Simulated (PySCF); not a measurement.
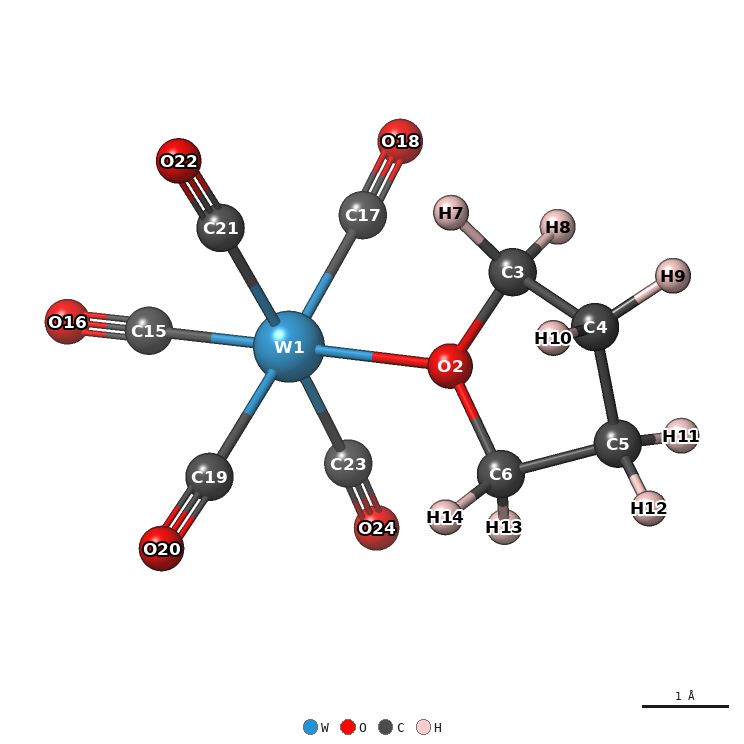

Atoms carry their numbers in the input. The species is neutral and a spin singlet. Computed geometry: PBE0-D3(BJ)/def2-SVP optimisation. No frequency run is at hand to confirm it as a minimum.

Give the bond lengths. Leave out bonds to hydrogen.

```
   bond  length (Å)
  W1–O2       2.278
 W1–C15       1.979
 W1–C17       2.061
 W1–C19       2.061
 W1–C21       2.060
 W1–C23       2.060
  O2–C3       1.431
  O2–C6       1.432
  C3–C4       1.518
  C4–C5       1.526
  C5–C6       1.518
C15–O16       1.154
C17–O18       1.147
C19–O20       1.147
C21–O22       1.147
C23–O24       1.147
```

Cost: the PBE0-D3(BJ)/def2-SVP geometry optimisation behind this (24 atoms in its input) took 13 min (wall time) on 2 threads of AMD EPYC 7B13, with a peak memory of 2.5 GiB. The host was shared, so the time is rough.
